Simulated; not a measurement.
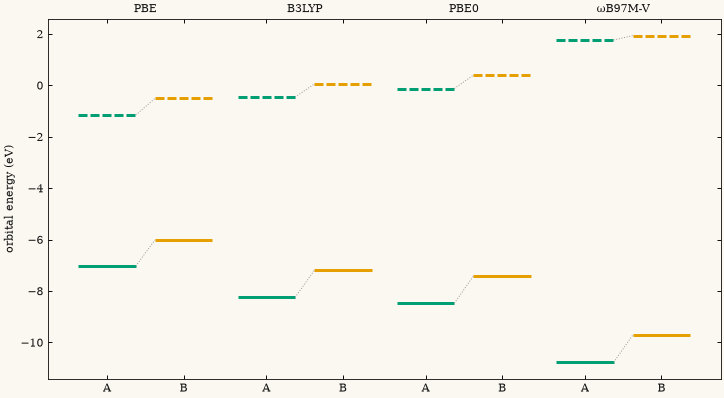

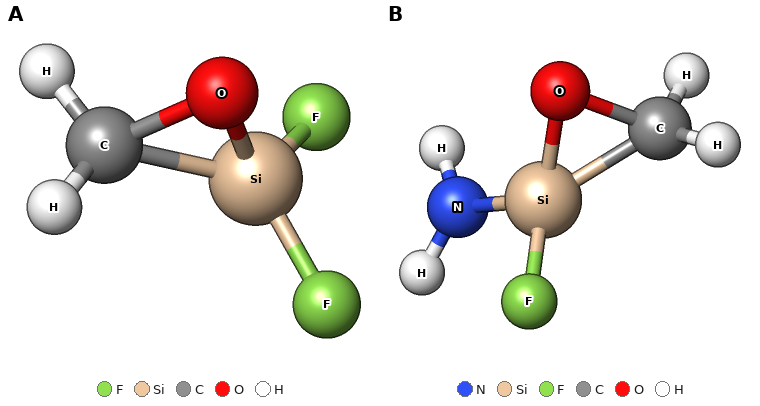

One change: A, CH₂F₂OSi (SMILES F[Si]1(F)CO1), becomes B, CH₄FNOSi (SMILES N[Si@@]1(F)CO1). F on Si is replaced by NH₂. HOMO (solid) and LUMO (dashed) computed in def2-TZVPP at PBE0-D4/def2-TZVP geometries, both minima by their frequencies, gas phase. Empty levels above zero depend strongly on the basis.

Q: What does the change do to HOMO and LUMO?

A: PBE: the HOMO rises by 1.01 eV, the LUMO rises by 0.64 eV, and the separation goes from 5.87 to 5.50 eV. B3LYP: the HOMO rises by 1.05 eV, the LUMO rises by 0.50 eV, and the separation goes from 7.79 to 7.25 eV. PBE0: the HOMO rises by 1.06 eV, the LUMO rises by 0.52 eV, and the separation goes from 8.35 to 7.81 eV. ωB97M-V: the HOMO rises by 1.06 eV, the LUMO rises by 0.17 eV, and the separation goes from 12.54 to 11.65 eV.

Q: Do the functionals agree on the effect?

A: They agree on the direction for both levels; the HOMO shift lies between 1.01 and 1.06 eV and the LUMO shift between 0.17 and 0.64 eV, while the separations themselves differ by up to 6.7 eV between functionals.
